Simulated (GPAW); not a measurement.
**Property calculation of CH4AlBr**

- system: CH4AlBr
- method: LDA (PW92)/dzp, RKS, scalar-relativistic datasets (GPAW 26.7.0)

The geometry comes from this level: GFN2-xTB.

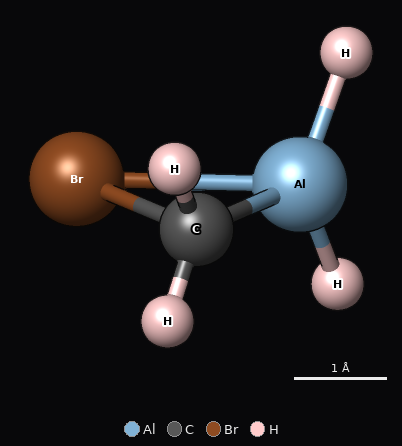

Fig. 1: The structure as given in the input (ball-and-stick view, seen at a tilt). Sticks mark near contacts. Bond lengths as drawn: Al–Br 2.46 Å, Al–C 2.01 Å, Al–H 1.54 Å, Br–C 2.04 Å and C–H 1.09 Å.

Input file (run.py):
```python
import numpy as np
from ase import Atoms
from ase.units import Debye
from gpaw import GPAW

atoms = Atoms(['Al', 'C', 'Br', 'H', 'H', 'H', 'H'],
    positions=[[ -0.670240,   0.174620,  -0.808670],
               [  0.905920,   0.021420,   0.430870],
               [ -0.678790,  -0.726270,   1.475590],
               [ -0.974820,  -0.971570,  -1.790940],
               [ -1.500040,   1.472910,  -0.817700],
               [  1.284320,   0.823320,   1.070340],
               [  1.633640,  -0.794420,   0.440510]])
atoms.center(vacuum=4.5)

dft = GPAW(mode='lcao', basis='dzp', h=0.2, xc='LDA', maxiter=100, txt='-')
atoms.calc = dft

energy = atoms.get_potential_energy()
print(f'Energy                  {energy:.5f} eV')
forces = atoms.get_forces()
print('Forces (eV/Ang)')
for symbol, f in zip(atoms.symbols, forces):
    print(f'{symbol:2} {f[0]:9.4f} {f[1]:9.4f} {f[2]:9.4f}')
dipole = atoms.get_dipole_moment() / Debye
print(f'Dipole: {np.linalg.norm(dipole):.3f} D')
homo, lumo = dft.get_homo_lumo()
print(f'HOMO = {homo:.3f} eV')
print(f'LUMO: {lumo:.3f} eV')
print(f'Gap: {lumo - homo:.3f} eV')
```

Hardware: 1 thread of Intel Xeon @ 2.50GHz (Skylake/Cascade Lake), 189 GiB of memory available, shared host.

Launch command:
```bash
python run.py
```

Log:
```
__  _  _
 | _ |_)|_||  |
 |__||  | ||/\| - 26.7.0

units:  Angstrom and eV
cores:  1
OpenMP: False

Versions:
  Python: 3.12.14
  ASE:    3.29.0
  Numpy:  2.5.5
  Scipy:  1.18.1
  Libxc:  7.0.0

Input parameters:
  mode=LCAO(),
  basis={'default': 'dzp'},
  h=0.2,
  maxiter=100,
  xc=XC(name='LDA')
        .-----------------------------.
       /|                             |
      / |                             |
     /  |                             |
    /   |                             |
   /    |                             |
  /     |                             |
 *      |                             |
 |      |                             |
 |      |              H              |
 |      |        Br  C                |
 |      |       H      H              |
 |      |         Al                  |
 |      |                             |
 |      |       H                     |
 |      .-----------------------------.
 |     /                             /
 |    /                             /
 |   /                             /
 |  /                             /
 | /                             /
 |/                             /
 *-----------------------------*

Atoms  # Å, Bohr magnetons
|   | symbol |        x |        y |        z |    initial magnetic moments |
|---|--------|----------|----------|----------|-----------------------------|
| 0 |     Al | 5.329800 | 5.646190 | 5.482270 | ( 0.0000,  0.0000,  0.0000) |
| 1 |      C | 6.905960 | 5.492990 | 6.721810 | ( 0.0000,  0.0000,  0.0000) |
| 2 |     Br | 5.321250 | 4.745300 | 7.766530 | ( 0.0000,  0.0000,  0.0000) |
| 3 |      H | 5.025220 | 4.500000 | 4.500000 | ( 0.0000,  0.0000,  0.0000) |
| 4 |      H | 4.500000 | 6.944480 | 5.473240 | ( 0.0000,  0.0000,  0.0000) |
| 5 |      H | 7.284360 | 6.294890 | 7.361280 | ( 0.0000,  0.0000,  0.0000) |
| 6 |      H | 7.633680 | 4.677150 | 6.731450 | ( 0.0000,  0.0000,  0.0000) |

Unit cell  # Å
| periodic |         x |         y |         z |   lengths |    angles |
|----------|-----------|-----------|-----------|-----------|-----------|
|       no | 12.133680 |  0.000000 |  0.000000 | 12.133680 | 90.000000 |
|       no |  0.000000 | 11.444480 |  0.000000 | 11.444480 | 90.000000 |
|       no |  0.000000 |  0.000000 | 12.266530 | 12.266530 | 90.000000 |

Number of symmetries: 1
Symmetry operations  # r_c * U_cc + t_c -> r_c
|   | kind |            matrix            |
|---|------|------------------------------|
| 0 |  E   |  1, 0, 0,  0, 1, 0,  0, 0, 1 |

BZ-sampling:
  Number of BZ points: 1
  Number of IBZ points: 1

  Monkhorst-Pack size: [1, 1, 1]
  Monkhorst-Pack shift: [0, 0, 0]

K-points  # in reciprocal-cell coordinates
|   |                                coordinates |     weight |
|---|--------------------------------------------|------------|
| 0 | (  0.00000000,   0.00000000,   0.00000000) | 1.00000000 |

basis functions: 59
Spin-components: 1 (collinear spins)
Bands:           15
Projectors:      27
Spin-degeneracy: 2
Datatype:        <class 'float'>

  Storage: CPU
  Wave functions: 7_080 bytes (7_080 per core)

Parallelization:
  kpt:    1
  domain: 1
  band:   1

Density:
  Valence electrons: 18.0
  Components: 1
  Grid points: [60 56 60]
  Charge: 0.0  # |e|

Potential:
  Grid points: [60 56 60]

species:
  Al:
    name:    Aluminium
    Z:       13.0
    valence: 3
    core:    10
    charge:  0.0  # [|e|]
    file:    Al.LDA.gz
    compensation charges:
      type: gauss
      rc: 0.34  # [Å]
      lmax: 2
    cutoffs:
      filter: 1.91  # [Å]
      core: 2.36  # [Å]
    projectors
    | kind |    occ | energy [eV] | rcut [Å] |
    |------|--------|-------------|----------|
    |   3s |  2.000 |      -7.830 |    1.085 |
    |   3p |  1.000 |      -2.783 |    1.085 |
    |    s |        |      19.382 |    1.085 |
    |    p |        |      24.428 |    1.085 |
    |    d |        |       0.000 |    1.085 |

    LCAO basis set for Al:
      Name: dzp
      File: Al.dzp.basis.gz
      Number of radial functions: 5
      Number of spherical harmonics: 13
        l=0, rc=7.8750 Bohr: 3s-sz confined orbital
        l=1, rc=10.4219 Bohr: 3p-sz confined orbital
        l=0, rc=4.6094 Bohr: 3s-dz split-valence wave
        l=1, rc=6.2812 Bohr: 3p-dz split-valence wave
        l=2, rc=10.4219 Bohr: d-type Gaussian polarization
      Number of RI-basis functions 0

  C:
    name:    Carbon
    Z:       6.0
    valence: 4
    core:    2
    charge:  0.0  # [|e|]
    file:    C.LDA.gz
    compensation charges:
      type: gauss
      rc: 0.20  # [Å]
      lmax: 2
    cutoffs:
      filter: 1.14  # [Å]
      core: 1.14  # [Å]
    projectors
    | kind |    occ | energy [eV] | rcut [Å] |
    |------|--------|-------------|----------|
    |   2s |  2.000 |     -13.639 |    0.635 |
    |   2p |  2.000 |      -5.414 |    0.635 |
    |    s |        |      13.573 |    0.635 |
    |    p |        |      21.797 |    0.635 |
    |    d |        |       0.000 |    0.635 |

    LCAO basis set for C:
      Name: dzp
      File: C.dzp.basis.gz
      Number of radial functions: 5
      Number of spherical harmonics: 13
        l=0, rc=5.5469 Bohr: 2s-sz confined orbital
        l=1, rc=6.6719 Bohr: 2p-sz confined orbital
        l=0, rc=3.0312 Bohr: 2s-dz split-valence wave
        l=1, rc=3.7500 Bohr: 2p-dz split-valence wave
        l=2, rc=6.6719 Bohr: d-type Gaussian polarization
      Number of RI-basis functions 0

  Br:
    name:    Bromine
    Z:       35.0
    valence: 7
    core:    28
    charge:  0.0  # [|e|]
    file:    Br.LDA.gz
    compensation charges:
      type: gauss
      rc: 0.35  # [Å]
      lmax: 2
    cutoffs:
      filter: 1.98  # [Å]
      core: 2.38  # [Å]
    projectors
    | kind |    occ | energy [eV] | rcut [Å] |
    |------|--------|-------------|----------|
    |   4s |  2.000 |     -20.306 |    1.111 |
    |   4p |  5.000 |      -8.003 |    1.111 |
    |    s |        |       6.906 |    1.111 |
    |    p |        |      19.208 |    1.111 |
    |    d |        |       0.000 |    1.111 |

    LCAO basis set for Br:
      Name: dzp
      File: Br.dzp.basis.gz
      Number of radial functions: 5
      Number of spherical harmonics: 13
        l=0, rc=5.3594 Bohr: 4s-sz confined orbital
        l=1, rc=6.8125 Bohr: 4p-sz confined orbital
        l=0, rc=2.9375 Bohr: 4s-dz split-valence wave
        l=1, rc=3.8906 Bohr: 4p-dz split-valence wave
        l=2, rc=6.8125 Bohr: d-type Gaussian polarization
      Number of RI-basis functions 0

  H:
    name:    Hydrogen
    Z:       1.0
    valence: 1
    core:    0
    charge:  0.0  # [|e|]
    file:    H.LDA.gz
    compensation charges:
      type: gauss
      rc: 0.15  # [Å]
      lmax: 2
    cutoffs:
      filter: 0.85  # [Å]
      core: 0.53  # [Å]
    projectors
    | kind |    occ | energy [eV] | rcut [Å] |
    |------|--------|-------------|----------|
    |   1s |  1.000 |      -6.353 |    0.476 |
    |    s |        |      20.858 |    0.476 |
    |    p |        |       0.000 |    0.476 |

    LCAO basis set for H:
      Name: dzp
      File: H.dzp.basis.gz
      Number of radial functions: 3
      Number of spherical harmonics: 5
        l=0, rc=6.4219 Bohr: 1s-sz confined orbital
        l=0, rc=3.6094 Bohr: 1s-dz split-valence wave
        l=1, rc=6.4219 Bohr: p-type Gaussian polarization
      Number of RI-basis functions 0

Reference energy: -78458.284067  # eV

eigensolver:
  <gpaw.new.lcao.eigensolver.LCAOEigensolver object at 0x7fdfac883bc0>
density mixing:
  MSR1-Mixer
  Pratt-step length: 0.05
  Maximum mixing coefficient: 0.75
  Old densities: 10
  SVD Regularization: 0.005
  Good broyden scale: 1.0
  Trust region scale: 1.0
  Backstep threshold: 4.0
  History deletion threshold: 6.0
  Fourier metric: weight=20.0, sigma=0.015

occupation numbers:
  # Zero width

FastPoissonSolver using
    Stencil: 6*3+1=19 point O(h^6) finite-difference Laplacian
    FFT axes: []
    FST axes: [np.int64(1), np.int64(0), np.int64(2)]

xc functional:
  name: None
interpolation: tri-quintic # 5. degree polynomial

        .-----------------------------.
       /|                             |
      / |                             |
     /  |                             |
    /   |                             |
   /    |                             |
  /     |                             |
 *      |                             |
 |      |                             |
 |      |              H              |
 |      |        Br  C                |
 |      |       H      H              |
 |      |         Al                  |
 |      |                             |
 |      |       H                     |
 |      .-----------------------------.
 |     /                             /
 |    /                             /
 |   /                             /
 |  /                             /
 | /                             /
 |/                             /
 *-----------------------------*

Atoms  # Å, Bohr magnetons
|   | symbol |        x |        y |        z |    initial magnetic moments |
|---|--------|----------|----------|----------|-----------------------------|
| 0 |     Al | 5.329800 | 5.646190 | 5.482270 | ( 0.0000,  0.0000,  0.0000) |
| 1 |      C | 6.905960 | 5.492990 | 6.721810 | ( 0.0000,  0.0000,  0.0000) |
| 2 |     Br | 5.321250 | 4.745300 | 7.766530 | ( 0.0000,  0.0000,  0.0000) |
| 3 |      H | 5.025220 | 4.500000 | 4.500000 | ( 0.0000,  0.0000,  0.0000) |
| 4 |      H | 4.500000 | 6.944480 | 5.473240 | ( 0.0000,  0.0000,  0.0000) |
| 5 |      H | 7.284360 | 6.294890 | 7.361280 | ( 0.0000,  0.0000,  0.0000) |
| 6 |      H | 7.633680 | 4.677150 | 6.731450 | ( 0.0000,  0.0000,  0.0000) |

Unit cell  # Å
| periodic |         x |         y |         z |   lengths |    angles |
|----------|-----------|-----------|-----------|-----------|-----------|
|       no | 12.133680 |  0.000000 |  0.000000 | 12.133680 | 90.000000 |
|       no |  0.000000 | 11.444480 |  0.000000 | 11.444480 | 90.000000 |
|       no |  0.000000 |  0.000000 | 12.266530 | 12.266530 | 90.000000 |

Number of symmetries: 1
Symmetry operations  # r_c * U_cc + t_c -> r_c
|   | kind |            matrix            |
|---|------|------------------------------|
| 0 |  E   |  1, 0, 0,  0, 1, 0,  0, 0, 1 |

BZ-sampling:
  Number of BZ points: 1
  Number of IBZ points: 1

  Monkhorst-Pack size: [1, 1, 1]
  Monkhorst-Pack shift: [0, 0, 0]

K-points  # in reciprocal-cell coordinates
|   |                                coordinates |     weight |
|---|--------------------------------------------|------------|
| 0 | (  0.00000000,   0.00000000,   0.00000000) | 1.00000000 |

basis functions: 59
Spin-components: 1 (collinear spins)
Bands:           15
Projectors:      27
Spin-degeneracy: 2
Datatype:        <class 'float'>

  Storage: CPU
  Wave functions: 7_080 bytes (7_080 per core)

Parallelization:
  kpt:    1
  domain: 1
  band:   1

Density:
  Valence electrons: 18.0
  Components: 1
  Grid points: [60 56 60]
  Charge: 0.0  # |e|

Potential:
  Grid points: [60 56 60]

species:
  Al:
    name:    Aluminium
    Z:       13.0
    valence: 3
    core:    10
    charge:  0.0  # [|e|]
    file:    Al.LDA.gz
    compensation charges:
      type: gauss
      rc: 0.34  # [Å]
      lmax: 2
    cutoffs:
      filter: 1.91  # [Å]
      core: 2.36  # [Å]
    projectors
    | kind |    occ | energy [eV] | rcut [Å] |
    |------|--------|-------------|----------|
    |   3s |  2.000 |      -7.830 |    1.085 |
    |   3p |  1.000 |      -2.783 |    1.085 |
    |    s |        |      19.382 |    1.085 |
    |    p |        |      24.428 |    1.085 |
    |    d |        |       0.000 |    1.085 |

    LCAO basis set for Al:
      Name: dzp
      File: Al.dzp.basis.gz
      Number of radial functions: 5
      Number of spherical harmonics: 13
        l=0, rc=7.8750 Bohr: 3s-sz confined orbital
        l=1, rc=10.4219 Bohr: 3p-sz confined orbital
        l=0, rc=4.6094 Bohr: 3s-dz split-valence wave
        l=1, rc=6.2812 Bohr: 3p-dz split-valence wave
        l=2, rc=10.4219 Bohr: d-type Gaussian polarization
      Number of RI-basis functions 0

  C:
    name:    Carbon
    Z:       6.0
    valence: 4
    core:    2
    charge:  0.0  # [|e|]
    file:    C.LDA.gz
    compensation charges:
      type: gauss
      rc: 0.20  # [Å]
      lmax: 2
    cutoffs:
      filter: 1.14  # [Å]
      core: 1.14  # [Å]
    projectors
    | kind |    occ | energy [eV] | rcut [Å] |
    |------|--------|-------------|----------|
    |   2s |  2.000 |     -13.639 |    0.635 |
    |   2p |  2.000 |      -5.414 |    0.635 |
    |    s |        |      13.573 |    0.635 |
    |    p |        |      21.797 |    0.635 |
    |    d |        |       0.000 |    0.635 |

    LCAO basis set for C:
      Name: dzp
      File: C.dzp.basis.gz
      Number of radial functions: 5
      Number of spherical harmonics: 13
        l=0, rc=5.5469 Bohr: 2s-sz confined orbital
        l=1, rc=6.6719 Bohr: 2p-sz confined orbital
        l=0, rc=3.0312 Bohr: 2s-dz split-valence wave
        l=1, rc=3.7500 Bohr: 2p-dz split-valence wave
        l=2, rc=6.6719 Bohr: d-type Gaussian polarization
      Number of RI-basis functions 0

  Br:
    name:    Bromine
    Z:       35.0
    valence: 7
    core:    28
    charge:  0.0  # [|e|]
    file:    Br.LDA.gz
    compensation charges:
      type: gauss
      rc: 0.35  # [Å]
      lmax: 2
    cutoffs:
      filter: 1.98  # [Å]
      core: 2.38  # [Å]
    projectors
    | kind |    occ | energy [eV] | rcut [Å] |
    |------|--------|-------------|----------|
    |   4s |  2.000 |     -20.306 |    1.111 |
    |   4p |  5.000 |      -8.003 |    1.111 |
    |    s |        |       6.906 |    1.111 |
    |    p |        |      19.208 |    1.111 |
    |    d |        |       0.000 |    1.111 |

    LCAO basis set for Br:
      Name: dzp
      File: Br.dzp.basis.gz
      Number of radial functions: 5
      Number of spherical harmonics: 13
        l=0, rc=5.3594 Bohr: 4s-sz confined orbital
        l=1, rc=6.8125 Bohr: 4p-sz confined orbital
        l=0, rc=2.9375 Bohr: 4s-dz split-valence wave
        l=1, rc=3.8906 Bohr: 4p-dz split-valence wave
        l=2, rc=6.8125 Bohr: d-type Gaussian polarization
      Number of RI-basis functions 0

  H:
    name:    Hydrogen
    Z:       1.0
    valence: 1
    core:    0
    charge:  0.0  # [|e|]
    file:    H.LDA.gz
    compensation charges:
      type: gauss
      rc: 0.15  # [Å]
      lmax: 2
    cutoffs:
      filter: 0.85  # [Å]
      core: 0.53  # [Å]
    projectors
    | kind |    occ | energy [eV] | rcut [Å] |
    |------|--------|-------------|----------|
    |   1s |  1.000 |      -6.353 |    0.476 |
    |    s |        |      20.858 |    0.476 |
    |    p |        |       0.000 |    0.476 |

    LCAO basis set for H:
      Name: dzp
      File: H.dzp.basis.gz
      Number of radial functions: 3
      Number of spherical harmonics: 5
        l=0, rc=6.4219 Bohr: 1s-sz confined orbital
        l=0, rc=3.6094 Bohr: 1s-dz split-valence wave
        l=1, rc=6.4219 Bohr: p-type Gaussian polarization
      Number of RI-basis functions 0

Reference energy: -78458.284067  # eV

eigensolver:
  <gpaw.new.lcao.eigensolver.LCAOEigensolver object at 0x7fdfaa7769c0>
density mixing:
  MSR1-Mixer
  Pratt-step length: 0.05
  Maximum mixing coefficient: 0.75
  Old densities: 10
  SVD Regularization: 0.005
  Good broyden scale: 1.0
  Trust region scale: 1.0
  Backstep threshold: 4.0
  History deletion threshold: 6.0
  Fourier metric: weight=20.0, sigma=0.015

occupation numbers:
  # Zero width

FastPoissonSolver using
    Stencil: 6*3+1=19 point O(h^6) finite-difference Laplacian
    FFT axes: []
    FST axes: [np.int64(1), np.int64(0), np.int64(2)]

xc functional:
  name: None
interpolation: tri-quintic # 5. degree polynomial

Initialization done in: 12.100 s

convergence criteria:
- Maximum [total energy] change in last 3 cyles: 0.0005 eV / valence electron
- Maximum integral of absolute [dens]ity change: 0.0001 electrons / valence electron
- Maximum integral of absolute [eigenst]ate change: 4e-08 eV^2 / valence electron
maximum number of iterations: 100

SCF iterations
|iter     |     time |      energy | eigst |  dens |
|---------|----------|-------------|-------|-------|
|iter:   1| 00:00:12 |  -29.847360 |      c|       |
|iter:   2| 00:00:13 |  -29.364193 |      c| -0.69 |
|iter:   3| 00:00:14 |  -27.629446 |      c| -0.73 |
|iter:   4| 00:00:15 |  -27.540525 |      c| -1.28 |
|iter:   5| 00:00:16 |  -27.538745 |      c| -1.96 |
|iter:   6| 00:00:17 |  -27.538530c|      c| -2.53 |
|iter:   7| 00:00:19 |  -27.538531c|      c| -3.05 |
|iter:   8| 00:00:20 |  -27.538531c|      c| -3.72 |
|iter:   9| 00:00:21 |  -27.538531c|      c| -4.37c|

Converged in 9 steps
SCF loop duration: 9.102 s (1.011 s/step)
Energy contributions relative to reference atoms: (reference = -78458.284067)

Energy contributions:
  Kinetic:          31.279117
  Coulomb:         -30.971347
  Zero:              0.036183
  External:          0.000000
  Xc:              -27.882484
  Entropy:           0.000000
  Spinorbit:         0.000000
  ----------------------------
  Free energy:     -27.538531
  Extrapolated:    -27.538531

dipole moment: (0.276007, -0.037024, 0.244474)  # |e|*Ang

Fermi level: -4.373
Eigenvalues  # (at kpt = [0.000, 0.000, 0.000])
| band index |      eig [eV] | occ [0-2] |
|------------|---------------|-----------|
|          0 |       -21.192 |     2.000 |
|          1 |       -16.403 |     2.000 |
|          2 |       -11.204 |     2.000 |
|          3 |       -10.695 |     2.000 |
|          4 |        -9.522 |     2.000 |
|          5 |        -8.024 |     2.000 |
|          6 |        -7.509 |     2.000 |
|          7 |        -6.877 |     2.000 |
|          8 |        -6.752 |     2.000 |
|          9 |        -1.994 |     0.000 |
|         10 |        -1.008 |     0.000 |
|         11 |         0.660 |     0.000 |
|         12 |         1.504 |     0.000 |
|         13 |         2.024 |     0.000 |
|         14 |         2.929 |     0.000 |

Gap: 4.758 eV
Transition (v -> c):
  (s=0, k=0, n=8, [0.00, 0.00, 0.00]) -> (s=0, k=0, n=9, [0.00, 0.00, 0.00])
No difference between direct/indirect transitions
vacuum-level: 0.000  # V
Energy                  -27.53853 eV

Forces  # eV/Ang
|        x |        y |        z |
|----------|----------|----------|
|  0.81437 |  0.07174 |  0.27932 |  # Al   0
| -1.22456 | -0.07004 | -0.41113 |  # C    1
|  0.27146 | -0.11072 |  0.41899 |  # Br   2
|  0.01466 | -0.55742 | -0.42785 |  # H    3
| -0.23250 |  0.65139 |  0.05561 |  # H    4
|  0.03673 |  0.66394 |  0.31323 |  # H    5
|  0.30616 | -0.64280 | -0.20654 |  # H    6

Force computation time: 0.638  # s
Forces (eV/Ang)
Al    0.8144    0.0717    0.2793
C    -1.2246   -0.0700   -0.4111
Br    0.2715   -0.1107    0.4190
H     0.0147   -0.5574   -0.4278
H    -0.2325    0.6514    0.0556
H     0.0367    0.6639    0.3132
H     0.3062   -0.6428   -0.2065
Dipole: 1.780 D
HOMO = -6.752 eV
LUMO: -1.994 eV
Gap: 4.758 eV
```

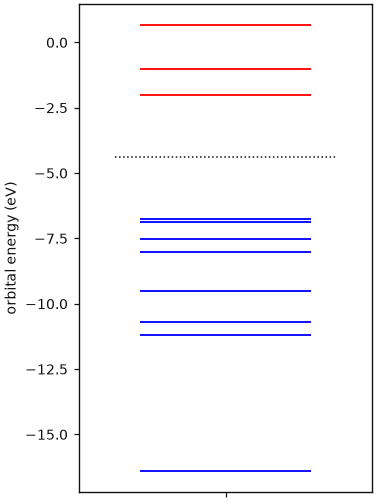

Fig. 2: Orbital energies near the frontier; the dotted line parts filled from empty levels, and levels within 0.02 eV of each other stand side by side. Highest filled −6.75 eV, lowest empty −1.99 eV, 4.76 eV apart.

Key numbers:

- outcome: converged
- energy relative to the program's reference atoms: −27.5385 eV
- basis functions: 59
- largest force: 1.294 eV/Å
- HOMO: −6.75 eV
- LUMO: −1.99 eV
- dipole moment: 1.78 D
- wall time: 24 s
- peak memory: 0.53 GiB
